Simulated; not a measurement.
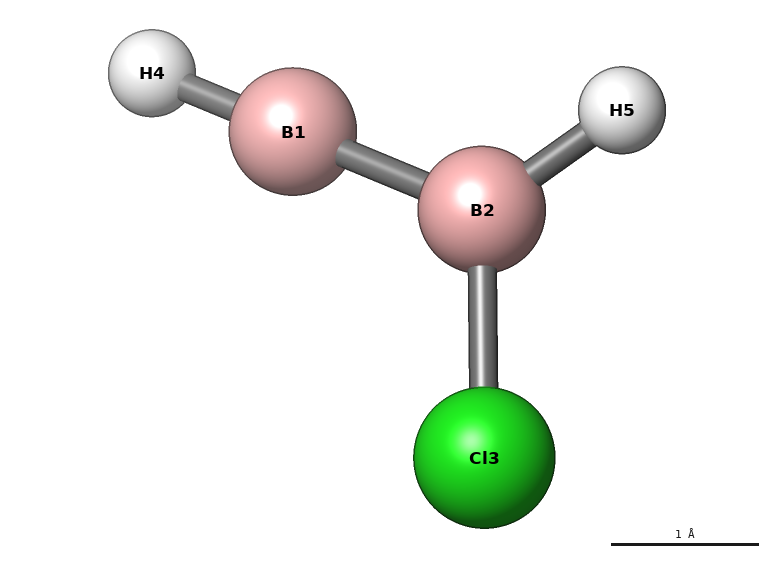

Numbered structure. The species is neutral and a spin doublet. Computed geometry: PBE0-D4/def2-TZVP optimisation. No frequency run is at hand to confirm it as a minimum.

Give the bond lengths.

| bond | length (Å) | order |
| --- | --- | --- |
| B1–B2 | 1.582 | single |
| B1–H4 | 1.180 | single |
| B2–Cl3 | 1.767 | single |
| B2–H5 | 1.195 | single |

Time and hardware: the PBE0-D4/def2-TZVP relaxation behind this (5 atoms in its input) took 19 s of wall time on 2 threads of Arm Neoverse V1. The host was shared, so the time is rough. The program was a development build.
